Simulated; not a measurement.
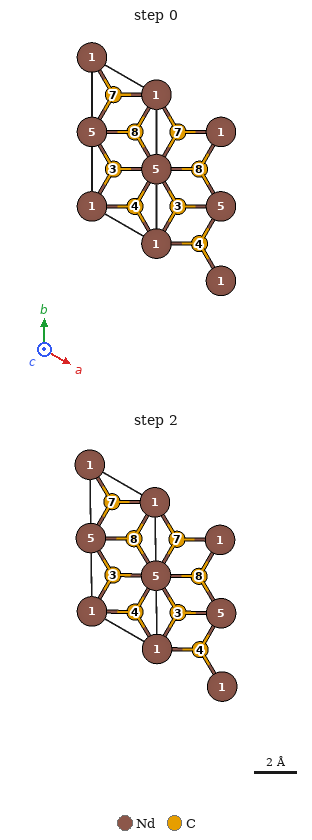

The structure of crystalline NdC (built on the NiAs type) before (top) and after (bottom) a relaxation, at one scale.

The picture is a ball-and-stick view of the cell of the calculation, repeated 2 × 1 × 1 with one cell outlined, seen along the c axis.

Level of theory: DFT PBE, scalar-relativistic, plane waves, PAW. Settings: plane-wave cutoff 420 eV; k-point mesh 10 × 5 × 6; occupations gaussian; smearing width 0.05 eV; collinear spin; cell relaxed at fixed volume; force threshold 0.01 eV/Å; at most 40 steps.

Summarise the run.

The run was cut off at its time limit before the relaxation converged, so the last structure is only a point on the way. The energy falls by 7.6 meV per atom in 1 accepted move (2 points after the start). The largest force component goes from 0.065 to 0.065 eV/Å. The pressure goes from −0.59 to −0.38 GPa. The line search rejected the trial step at point 1 of the run. The atoms keep their places relative to the cell (all moves are under 0.005 Å). The drawn cell changes at constant volume: a 3.625 → 3.659 Å (+0.9 %), b 7.249 → 7.139 Å (−1.5 %), c 6.049 → 6.137 Å (+1.5 %), γ 120.0° → 120.8°. Near-neighbour distances that change, for instance: Nd–Nd 3.625 → 3.569 Å, Nd–Nd 3.025 → 3.069 Å, C–Nd 2.582 → 2.556 Å, C–Nd 2.582 → 2.597 Å. Among the angles between lasting bonds that change: Nd–C–Nd 71.7° → 73.8°. The space group (tolerance 0.01 Å) goes from P6_3/mmc (No. 194) to Cmcm (No. 63).

Limits of the set-up: 4f states are treated without a Hubbard U.

The PBE fixed-volume relaxation behind this (8 atoms in its input) was stopped at its time limit after 4.2 min of wall time on 2 threads of Arm Neoverse V2, with a peak memory of 1.1 GiB. Command: `dft run input.yaml --threads 2 --pin off --max-ram 2662MiB --backend cpu --events-out ev --progress --plain --runs-dir out`. The host was shared, so the time is rough. The program was a development build.
